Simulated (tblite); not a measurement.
**C8H20O4Si (charge +1): frequency calculation**

C8H20O4Si, charge +1, multiplicity 2, computed with GFN2-xTB harmonic vibrations, gas phase (tblite 0.8.0).

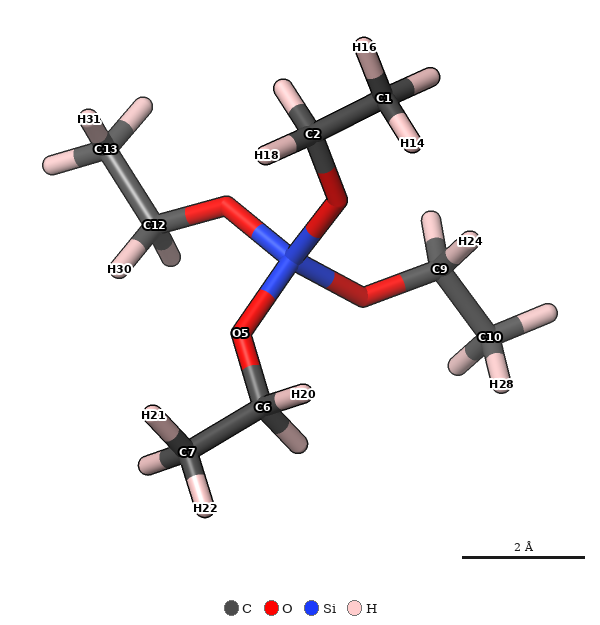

The structure (stick view, seen on its broad side; atoms are numbered from 1 in the order of the input). Bond lengths as drawn: C–C 1.51 Å, C–H 1.09 to 1.10 Å, C–O 1.40 Å and O–Si 1.62 Å.

### Input file
```
{"job": {"kind": "ir", "xc": "GFN2-xTB", "basis": "xTB"}, "charge": 1, "multiplicity": 2}
C     -1.334567    -2.946255    -2.222384
C     -0.366128    -2.394906    -1.198132
O     -0.644465    -1.044702    -0.937723
Si     0.058515     0.085381    -0.016826
O     -0.317794     0.033989     1.555649
C     -1.464510     0.361299     2.294544
C     -1.251931     0.056696     3.761989
O     -0.428799     1.509899    -0.617009
C     -0.825791     1.914306    -1.896730
C     -1.510159     3.264108    -1.842232
O      1.662617    -0.122042    -0.095366
C      2.712685     0.222896     0.762879
C      3.984371    -0.495997     0.363251
H     -2.359900    -2.869996    -1.866192
H     -1.261391    -2.380811    -3.149479
H     -1.107023    -3.988856    -2.421446
H      0.671383    -2.483221    -1.544834
H     -0.436844    -2.966884    -0.261454
H     -1.696045     1.423618     2.141578
H     -2.322593    -0.206960     1.907695
H     -1.027323    -0.997662     3.910204
H     -2.145849     0.308343     4.323976
H     -0.412782     0.632663     4.147479
H     -1.470253     1.145238    -2.340781
H      0.070040     1.982878    -2.533429
H     -0.868639     4.003286    -1.366807
H     -1.751649     3.596462    -2.847193
H     -2.425478     3.192897    -1.257141
H      2.872960     1.310509     0.701287
H      2.426168     0.003836     1.799112
H      3.846173    -1.572165     0.450677
H      4.244775    -0.277167    -0.670308
H      4.800977    -0.184522     1.007106
```

The first line tells a small driver script what to run in tblite; the rest is the geometry in Å.

Run as:
```bash
OMP_NUM_THREADS=1 python <driver script> task.json out
```

### What the program printed
```
mode    cm-1     km/mol
  1       8.1      0.67
  2      14.0      0.01
  3      22.0      0.30
  4      26.2      0.35
  5      29.7      0.27
  6      46.1      4.47
  7      54.0      0.34
  8      57.4      0.35
  9      59.4      3.33
 10      79.6      0.66
 11     101.3      2.46
 12     151.4      0.02
 13     174.6      0.10
 14     190.5      0.45
 15     194.2      1.35
 16     197.9      3.86
 17     210.8      0.22
 18     223.5      0.27
 19     269.8      3.41
 20     274.2      6.78
 21     289.0      9.04
 22     296.5      0.46
 23     397.6     39.66
 24     408.3     39.10
 25     416.4     41.44
 26     665.5      0.17
 27     769.0      1.82
 28     772.3     46.74
 29     773.3     15.53
 30     777.2      3.99
 31     779.0     14.21
 32     789.5      6.44
 33     795.3      5.59
 34     962.1    307.45
 35     967.2    339.49
 36     976.2    302.73
 37     992.9      0.35
 38    1042.0     58.78
 39    1047.8    160.89
 40    1052.7     18.90
 41    1055.7     25.44
 42    1061.6    300.57
 43    1067.7    203.05
 44    1072.3    218.94
 45    1081.9      1.68
 46    1088.1      7.38
 47    1090.7      1.58
 48    1094.6     24.23
 49    1171.2      9.12
 50    1178.6      4.99
 51    1183.2     12.54
 52    1184.7      6.93
 53    1186.9      4.70
 54    1296.1      1.81
 55    1296.7      5.28
 56    1301.1      1.07
 57    1301.6      0.23
 58    1376.7    589.81
 59    1381.3    240.10
 60    1389.0    384.01
 61    1391.3     66.82
 62    1393.8     52.98
 63    1395.7     26.34
 64    1402.0    219.60
 65    1409.5     96.59
 66    1423.5     37.78
 67    1424.4    111.40
 68    1427.1     19.41
 69    1427.8     47.87
 70    1451.7     45.62
 71    1452.9     75.29
 72    1454.7    116.09
 73    1456.0     13.90
 74    2828.0     76.95
 75    2829.8     54.21
 76    2845.7     24.77
 77    2847.9     20.39
 78    2886.6    201.25
 79    2891.0    156.68
 80    2892.3    173.85
 81    2895.4     19.75
 82    3021.1     34.88
 83    3023.1     18.96
 84    3025.3     10.87
 85    3025.5     13.09
 86    3033.7    156.03
 87    3034.1     83.83
 88    3034.8    117.30
 89    3035.5      3.41
 90    3064.4      0.58
 91    3065.5      0.78
 92    3065.6      2.09
 93    3066.4      2.17
ZPE 712.592  H(298)-E 768.318  G(298)-E 584.450 kJ/mol  S 616.70 J/(mol K)
```

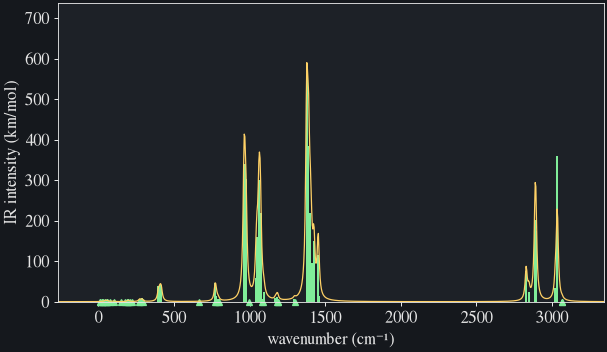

Harmonic infrared spectrum, unscaled: sticks (degenerate modes added up, dark ones marked on the axis) with a Lorentzian envelope of 16 cm⁻¹ full width, scaled to the tallest stick. 93 modes from 8 to 3066 cm⁻¹, none imaginary. The strongest line is at 1377 cm⁻¹ (590 km/mol).

### Summary

```tsv
quantity	value
outcome	converged
total energy	−1225.3525 eV
zero-point energy	170.3130 kcal/mol
hardware	1 CPU thread, shared host
wall time	3.7 s
peak memory	0.92 GiB
```

Hardware: one thread of Arm Neoverse V1. The machine was shared with other jobs.
